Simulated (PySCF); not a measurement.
```xyz
3
charge 0, multiplicity 1
Th   -0.2921    0.0003    0.0000
S     1.0602   -0.0010    2.0077
S     1.0602   -0.0010   -2.0077
```

Work out the structure from the coordinates.

Formula ThS2. The point group is C2v. Coordination: 1 Th bent.

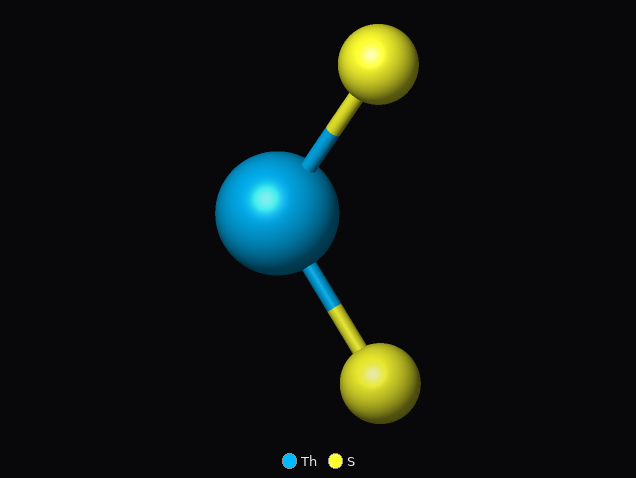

The search tried a few shapes and spins; others may lie lower.

Figure made from data computed with PySCF.

Timing: the PySCF run behind this (3 atoms in its input) took 29 s (wall time) on 4 threads (processor not recorded).
